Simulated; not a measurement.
## Molecular dynamics, with input and output: CH$_{8}$ClNOSi (part 1 of 3)

System: CH$_{8}$ClNOSi.
Method: UKS revPBE-D4/STO-3G.

It belongs to a series of runs on one base structure; here: dynamics from the start.

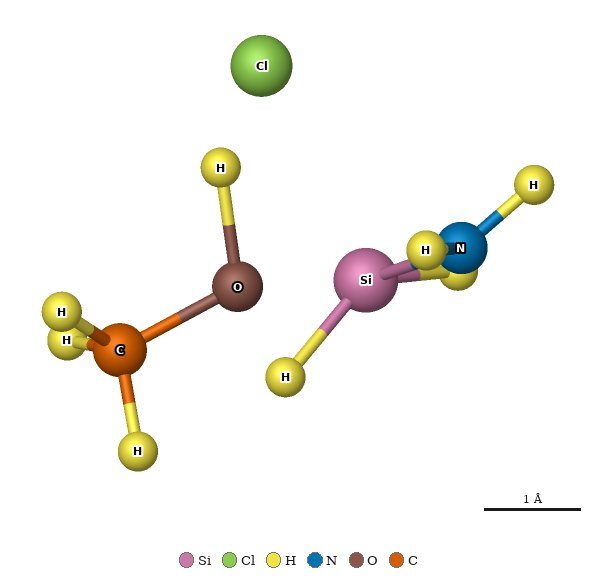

**Figure 1.** The input geometry (ball-and-stick view, seen at a tilt).

**Key numbers**

```json
{"quantity": "outcome", "value": "finished"}
{"quantity": "mean temperature over the second half", "value": "614 K"}
{"quantity": "trajectory", "value": "150 steps, 75 fs"}
{"quantity": "ensemble", "value": "nve"}
{"quantity": "temperature in the input", "value": "600.0 K"}
{"quantity": "time step", "value": "0.5 fs"}
{"quantity": "potential energy (last step)", "value": "−24811.6190 eV"}
{"quantity": "mean-field energy (last step)", "value": "−24810.8241 eV"}
{"quantity": "largest force (length of the vector) (last step)", "value": "4.110 eV/Å"}
{"quantity": "hardware", "value": "1 thread of Arm Neoverse V1, 24 GiB of memory available, shared host"}
{"quantity": "wall time", "value": "9.9 min"}
{"quantity": "peak memory", "value": "0.11 GiB"}
```

**Notes**

So short a trajectory is not equilibrated.

**The input**
```yaml
crystal:
  periodic: [false, false, false]
  atoms:
    - { symbol: Si, position_ang: [-0.2535, -0.9253, -0.0269] }
    - { symbol: Cl, position_ang: [-0.1766, 0.1826, 2.2025] }
    - { symbol: H, position_ang: [-1.0012, -0.153, -1.0087] }
    - { symbol: H, position_ang: [0.9134, -1.7842, 0.0199] }
    - { symbol: "N", position_ang: [-1.5007, -2.0393, 0.382] }
    - { symbol: H, position_ang: [1.052, 0.7185, 1.0727] }
    - { symbol: O, position_ang: [1.1914, 0.5511, -0.1766] }
    - { symbol: C, position_ang: [0.9436, 1.7609, -0.8379] }
    - { symbol: H, position_ang: [-1.3482, -2.7866, 1.0394] }
    - { symbol: H, position_ang: [-2.4688, -1.7605, 0.4029] }
    - { symbol: H, position_ang: [0.7195, 1.5484, -1.8848] }
    - { symbol: H, position_ang: [0.0966, 2.2942, -0.3982] }
    - { symbol: H, position_ang: [1.8325, 2.3932, -0.7864] }
magnetization:
  spin_polarized: true
basis:
  gaussian: { orbitals: STO-3G }
hamiltonian:
  xc: revpbe
  dispersion: d4
md:
  timestep: 0.5
  n_steps: 150
  ensemble: nve
  temperature: 600.0
  initial_velocities: maxwell_boltzmann
  seed: 772470
```

Run as:
```bash
dft run input.yaml --threads 1 --pin off --max-ram 2048MiB --backend cpu --events-out ev --progress --plain --runs-dir out
```

**Log**
```
Engine: dft, aarch64-unknown-linux-gnu
Functional definition: revPBE
  parameter kappa = 1.245
  parameter beta = 0.06672455060314922
  exchange = pbe_x(kappa = kappa, mu = beta*pi^2/3)
  correlation = pbe_c(beta = beta)
578 factors; integrals over basis functions are off by at most 1.4e-5 eV
mean field evaluation 1: about -24807.3319 eV, gradient 2.1e1 eV
mean field evaluation 2: about -24794.5642 eV, gradient 5.1e1 eV
mean field evaluation 4: about -24810.6636 eV, gradient 2.0e0 eV
mean field evaluation 8: about -24810.6062 eV, gradient 3.3e-2 eV
mean field -24810.60623639 eV, -911.7729619543 hartree, gradient 2.2e-5 eV, S^2 0.000000; 0 other end points of the search recorded, 0 dependent functions left out
the calculation of the forces begins
reference -24810.60627008 eV, -911.7729631925 hartree; 30, 30 occupied and 11, 11 virtual orbitals, 578 factors
md step     0: t =     0.00 fs  T =   600.0 K  F+E_penalty+E_count = -24811.45745218 eV  E_kin = 0.853116 eV  conserved = -24810.60433619 eV  (25 SCF iters)
these checks for a lower state are left out or cut short: starts, cluster_reference, orbital_swaps, neighbouring_geometries, increment
578 factors; integrals over basis functions are off by at most 1.4e-5 eV
mean field evaluation 16: about -24810.7290 eV, gradient 7.1e-1 eV
mean field -24810.64305015 eV, -911.7743148353 hartree, gradient 8.6e-6 eV, S^2 0.000000; 0 other end points of the search recorded, 0 dependent functions left out
the calculation of the forces begins
reference -24810.64308390 eV, -911.7743160754 hartree; 30, 30 occupied and 11, 11 virtual orbitals, 578 factors
md step     1: t =     0.50 fs  T =   624.5 K  F+E_penalty+E_count = -24811.49349023 eV  E_kin = 0.887900 eV  conserved = -24810.60558979 eV  (28 SCF iters, 3 dispersion substeps)
[... from here on the SCF iterations and repeated set-up lines of each step are left out, up to the last step ...]
md step     2: t =     1.00 fs  T =   658.3 K  F+E_penalty+E_count = -24811.54286392 eV  E_kin = 0.936032 eV  conserved = -24810.60683174 eV  (28 SCF iters, 3 dispersion substeps)
md step     3: t =     1.50 fs  T =   688.5 K  F+E_penalty+E_count = -24811.58662807 eV  E_kin = 0.978977 eV  conserved = -24810.60765057 eV  (28 SCF iters, 3 dispersion substeps)
md step     4: t =     2.00 fs  T =   706.2 K  F+E_penalty+E_count = -24811.61210761 eV  E_kin = 1.004058 eV  conserved = -24810.60804921 eV  (28 SCF iters, 3 dispersion substeps)
md step     5: t =     2.50 fs  T =   706.9 K  F+E_penalty+E_count = -24811.61338447 eV  E_kin = 1.005073 eV  conserved = -24810.60831120 eV  (27 SCF iters, 3 dispersion substeps)
md step     6: t =     3.00 fs  T =   688.5 K  F+E_penalty+E_count = -24811.58763770 eV  E_kin = 0.978923 eV  conserved = -24810.60871482 eV  (27 SCF iters, 3 dispersion substeps)
md step     7: t =     3.50 fs  T =   648.8 K  F+E_penalty+E_count = -24811.53164585 eV  E_kin = 0.922463 eV  conserved = -24810.60918331 eV  (27 SCF iters, 3 dispersion substeps)
md step     8: t =     4.00 fs  T =   586.9 K  F+E_penalty+E_count = -24811.44352129 eV  E_kin = 0.834505 eV  conserved = -24810.60901666 eV  (27 SCF iters, 3 dispersion substeps)
md step     9: t =     4.50 fs  T =   510.5 K  F+E_penalty+E_count = -24811.33298677 eV  E_kin = 0.725822 eV  conserved = -24810.60716494 eV  (27 SCF iters, 3 dispersion substeps)
md step    10: t =     5.00 fs  T =   443.8 K  F+E_penalty+E_count = -24811.23469921 eV  E_kin = 0.631012 eV  conserved = -24810.60368674 eV  (27 SCF iters, 3 dispersion substeps)
md step    11: t =     5.50 fs  T =   423.6 K  F+E_penalty+E_count = -24811.20358802 eV  E_kin = 0.602354 eV  conserved = -24810.60123398 eV  (27 SCF iters, 3 dispersion substeps)
md step    12: t =     6.00 fs  T =   472.8 K  F+E_penalty+E_count = -24811.27520232 eV  E_kin = 0.672221 eV  conserved = -24810.60298129 eV  (27 SCF iters, 3 dispersion substeps)
md step    13: t =     6.50 fs  T =   572.9 K  F+E_penalty+E_count = -24811.42272060 eV  E_kin = 0.814621 eV  conserved = -24810.60809996 eV  (27 SCF iters, 3 dispersion substeps)
md step    14: t =     7.00 fs  T =   673.0 K  F+E_penalty+E_count = -24811.56936508 eV  E_kin = 0.956980 eV  conserved = -24810.61238500 eV  (27 SCF iters, 3 dispersion substeps)
md step    15: t =     7.50 fs  T =   727.6 K  F+E_penalty+E_count = -24811.64767104 eV  E_kin = 1.034527 eV  conserved = -24810.61314438 eV  (28 SCF iters, 3 dispersion substeps)
md step    16: t =     8.00 fs  T =   724.0 K  F+E_penalty+E_count = -24811.64036179 eV  E_kin = 1.029428 eV  conserved = -24810.61093385 eV  (28 SCF iters, 3 dispersion substeps)
md step    17: t =     8.50 fs  T =   680.3 K  F+E_penalty+E_count = -24811.57519059 eV  E_kin = 0.967311 eV  conserved = -24810.60787998 eV  (28 SCF iters, 3 dispersion substeps)
md step    18: t =     9.00 fs  T =   625.2 K  F+E_penalty+E_count = -24811.49472698 eV  E_kin = 0.888911 eV  conserved = -24810.60581605 eV  (26 SCF iters, 3 dispersion substeps)
md step    19: t =     9.50 fs  T =   579.1 K  F+E_penalty+E_count = -24811.42875557 eV  E_kin = 0.823390 eV  conserved = -24810.60536573 eV  (28 SCF iters, 3 dispersion substeps)
md step    20: t =    10.00 fs  T =   547.2 K  F+E_penalty+E_count = -24811.38406798 eV  E_kin = 0.778104 eV  conserved = -24810.60596401 eV  (30 SCF iters, 3 dispersion substeps)
md step    21: t =    10.50 fs  T =   524.2 K  F+E_penalty+E_count = -24811.35189208 eV  E_kin = 0.745298 eV  conserved = -24810.60659373 eV  (29 SCF iters, 3 dispersion substeps)
md step    22: t =    11.00 fs  T =   503.5 K  F+E_penalty+E_count = -24811.32252859 eV  E_kin = 0.715937 eV  conserved = -24810.60659135 eV  (30 SCF iters, 3 dispersion substeps)
md step    23: t =    11.50 fs  T =   484.9 K  F+E_penalty+E_count = -24811.29538800 eV  E_kin = 0.689444 eV  conserved = -24810.60594410 eV  (30 SCF iters, 3 dispersion substeps)
md step    24: t =    12.00 fs  T =   474.4 K  F+E_penalty+E_count = -24811.27962644 eV  E_kin = 0.674564 eV  conserved = -24810.60506243 eV  (30 SCF iters, 3 dispersion substeps)
md step    25: t =    12.50 fs  T =   481.0 K  F+E_penalty+E_count = -24811.28828394 eV  E_kin = 0.683876 eV  conserved = -24810.60440821 eV  (30 SCF iters, 3 dispersion substeps)
md step    26: t =    13.00 fs  T =   511.3 K  F+E_penalty+E_count = -24811.33124565 eV  E_kin = 0.726930 eV  conserved = -24810.60431537 eV  (30 SCF iters, 3 dispersion substeps)
md step    27: t =    13.50 fs  T =   566.1 K  F+E_penalty+E_count = -24811.40988949 eV  E_kin = 0.804858 eV  conserved = -24810.60503116 eV  (29 SCF iters, 3 dispersion substeps)
md step    28: t =    14.00 fs  T =   637.5 K  F+E_penalty+E_count = -24811.51327621 eV  E_kin = 0.906497 eV  conserved = -24810.60677881 eV  (29 SCF iters, 3 dispersion substeps)
md step    29: t =    14.50 fs  T =   707.4 K  F+E_penalty+E_count = -24811.61544659 eV  E_kin = 1.005846 eV  conserved = -24810.60960051 eV  (29 SCF iters, 3 dispersion substeps)
md step    30: t =    15.00 fs  T =   748.0 K  F+E_penalty+E_count = -24811.67637286 eV  E_kin = 1.063512 eV  conserved = -24810.61286088 eV  (28 SCF iters, 3 dispersion substeps)
md step    31: t =    15.50 fs  T =   730.8 K  F+E_penalty+E_count = -24811.65369720 eV  E_kin = 1.039074 eV  conserved = -24810.61462344 eV  (27 SCF iters, 3 dispersion substeps)
md step    32: t =    16.00 fs  T =   647.2 K  F+E_penalty+E_count = -24811.53246466 eV  E_kin = 0.920280 eV  conserved = -24810.61218464 eV  (27 SCF iters, 3 dispersion substeps)
md step    33: t =    16.50 fs  T =   531.6 K  F+E_penalty+E_count = -24811.36133279 eV  E_kin = 0.755923 eV  conserved = -24810.60541027 eV  (27 SCF iters, 3 dispersion substeps)
md step    34: t =    17.00 fs  T =   455.1 K  F+E_penalty+E_count = -24811.24700051 eV  E_kin = 0.647102 eV  conserved = -24810.59989824 eV  (28 SCF iters, 3 dispersion substeps)
md step    35: t =    17.50 fs  T =   471.5 K  F+E_penalty+E_count = -24811.27178399 eV  E_kin = 0.670348 eV  conserved = -24810.60143602 eV  (27 SCF iters, 3 dispersion substeps)
md step    36: t =    18.00 fs  T =   567.7 K  F+E_penalty+E_count = -24811.41473599 eV  E_kin = 0.807220 eV  conserved = -24810.60751624 eV  (28 SCF iters, 3 dispersion substeps)
md step    37: t =    18.50 fs  T =   683.5 K  F+E_penalty+E_count = -24811.58386668 eV  E_kin = 0.971829 eV  conserved = -24810.61203814 eV  (26 SCF iters, 3 dispersion substeps)
md step    38: t =    19.00 fs  T =   765.7 K  F+E_penalty+E_count = -24811.70191680 eV  E_kin = 1.088726 eV  conserved = -24810.61319085 eV  (28 SCF iters, 3 dispersion substeps)
md step    39: t =    19.50 fs  T =   792.7 K  F+E_penalty+E_count = -24811.73954800 eV  E_kin = 1.127178 eV  conserved = -24810.61237009 eV  (28 SCF iters, 3 dispersion substeps)
md step    40: t =    20.00 fs  T =   766.3 K  F+E_penalty+E_count = -24811.70042975 eV  E_kin = 1.089608 eV  conserved = -24810.61082178 eV  (29 SCF iters, 3 dispersion substeps)
md step    41: t =    20.50 fs  T =   699.4 K  F+E_penalty+E_count = -24811.60340303 eV  E_kin = 0.994468 eV  conserved = -24810.60893489 eV  (30 SCF iters, 3 dispersion substeps)
md step    42: t =    21.00 fs  T =   610.7 K  F+E_penalty+E_count = -24811.47517580 eV  E_kin = 0.868288 eV  conserved = -24810.60688743 eV  (29 SCF iters, 3 dispersion substeps)
md step    43: t =    21.50 fs  T =   521.3 K  F+E_penalty+E_count = -24811.34628962 eV  E_kin = 0.741267 eV  conserved = -24810.60502267 eV  (29 SCF iters, 3 dispersion substeps)
md step    44: t =    22.00 fs  T =   451.1 K  F+E_penalty+E_count = -24811.24515182 eV  E_kin = 0.641419 eV  conserved = -24810.60373243 eV  (29 SCF iters, 3 dispersion substeps)
md step    45: t =    22.50 fs  T =   413.9 K  F+E_penalty+E_count = -24811.19172498 eV  E_kin = 0.588521 eV  conserved = -24810.60320447 eV  (29 SCF iters, 3 dispersion substeps)
md step    46: t =    23.00 fs  T =   415.6 K  F+E_penalty+E_count = -24811.19436032 eV  E_kin = 0.590981 eV  conserved = -24810.60337978 eV  (29 SCF iters, 3 dispersion substeps)
md step    47: t =    23.50 fs  T =   454.5 K  F+E_penalty+E_count = -24811.25037760 eV  E_kin = 0.646255 eV  conserved = -24810.60412288 eV  (28 SCF iters, 3 dispersion substeps)
md step    48: t =    24.00 fs  T =   522.2 K  F+E_penalty+E_count = -24811.34796248 eV  E_kin = 0.742563 eV  conserved = -24810.60539951 eV  (28 SCF iters, 3 dispersion substeps)
md step    49: t =    24.50 fs  T =   604.6 K  F+E_penalty+E_count = -24811.46692358 eV  E_kin = 0.859633 eV  conserved = -24810.60729051 eV  (28 SCF iters, 3 dispersion substeps)
md step    50: t =    25.00 fs  T =   681.1 K  F+E_penalty+E_count = -24811.57823925 eV  E_kin = 0.968391 eV  conserved = -24810.60984793 eV  (28 SCF iters, 3 dispersion substeps)
md step    51: t =    25.50 fs  T =   725.7 K  F+E_penalty+E_count = -24811.64468629 eV  E_kin = 1.031897 eV  conserved = -24810.61278930 eV  (27 SCF iters, 3 dispersion substeps)
md step    52: t =    26.00 fs  T =   711.9 K  F+E_penalty+E_count = -24811.62714025 eV  E_kin = 1.012176 eV  conserved = -24810.61496449 eV  (27 SCF iters, 3 dispersion substeps)
md step    53: t =    26.50 fs  T =   625.8 K  F+E_penalty+E_count = -24811.50381524 eV  E_kin = 0.889836 eV  conserved = -24810.61397900 eV  (27 SCF iters, 3 dispersion substeps)
md step    54: t =    27.00 fs  T =   490.4 K  F+E_penalty+E_count = -24811.30498507 eV  E_kin = 0.697220 eV  conserved = -24810.60776554 eV  (27 SCF iters, 3 dispersion substeps)
md step    55: t =    27.50 fs  T =   377.3 K  F+E_penalty+E_count = -24811.13576616 eV  E_kin = 0.536406 eV  conserved = -24810.59936018 eV  (27 SCF iters, 3 dispersion substeps)
md step    56: t =    28.00 fs  T =   369.4 K  F+E_penalty+E_count = -24811.12289907 eV  E_kin = 0.525299 eV  conserved = -24810.59760012 eV  (26 SCF iters, 3 dispersion substeps)
md step    57: t =    28.50 fs  T =   482.3 K  F+E_penalty+E_count = -24811.29110579 eV  E_kin = 0.685816 eV  conserved = -24810.60528958 eV  (28 SCF iters, 3 dispersion substeps)
md step    58: t =    29.00 fs  T =   641.9 K  F+E_penalty+E_count = -24811.52685846 eV  E_kin = 0.912761 eV  conserved = -24810.61409723 eV  (27 SCF iters, 3 dispersion substeps)
md step    59: t =    29.50 fs  T =   755.6 K  F+E_penalty+E_count = -24811.69160326 eV  E_kin = 1.074405 eV  conserved = -24810.61719797 eV  (27 SCF iters, 3 dispersion substeps)
md step    60: t =    30.00 fs  T =   780.1 K  F+E_penalty+E_count = -24811.72439081 eV  E_kin = 1.109225 eV  conserved = -24810.61516573 eV  (27 SCF iters, 3 dispersion substeps)
md step    61: t =    30.50 fs  T =   726.1 K  F+E_penalty+E_count = -24811.64360147 eV  E_kin = 1.032444 eV  conserved = -24810.61115701 eV  (27 SCF iters, 3 dispersion substeps)
md step    62: t =    31.00 fs  T =   630.5 K  F+E_penalty+E_count = -24811.50375687 eV  E_kin = 0.896453 eV  conserved = -24810.60730383 eV  (27 SCF iters, 3 dispersion substeps)
md step    63: t =    31.50 fs  T =   532.6 K  F+E_penalty+E_count = -24811.36177579 eV  E_kin = 0.757278 eV  conserved = -24810.60449827 eV  (27 SCF iters, 3 dispersion substeps)
md step    64: t =    32.00 fs  T =   462.5 K  F+E_penalty+E_count = -24811.26059832 eV  E_kin = 0.657550 eV  conserved = -24810.60304840 eV  (29 SCF iters, 3 dispersion substeps)
md step    65: t =    32.50 fs  T =   435.7 K  F+E_penalty+E_count = -24811.22247768 eV  E_kin = 0.619562 eV  conserved = -24810.60291583 eV  (27 SCF iters, 3 dispersion substeps)
md step    66: t =    33.00 fs  T =   453.7 K  F+E_penalty+E_count = -24811.24891091 eV  E_kin = 0.645151 eV  conserved = -24810.60376040 eV  (28 SCF iters, 3 dispersion substeps)
```
